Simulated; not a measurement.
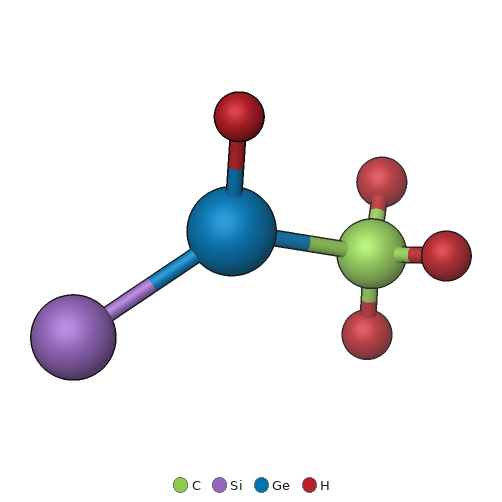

The picture comes from a calculation with the program.

A ball-and-stick model of a molecule. Every bond is drawn as one stick, whatever its order.

### Give the formula.

CH₄GeSi, 7 atoms: 1 carbon, 4 hydrogen, 1 germanium and 1 silicon.

### How many sets of symmetry-equivalent atoms are there?

6: 1 C, 1 Si, 1 Ge, 1 H, 1 H, 2 H.

The run behind this (7 atoms in its input) needed 14 s (wall time) on 2 threads of Arm Neoverse V1. The host was shared, so the time is rough. The program was a development build.
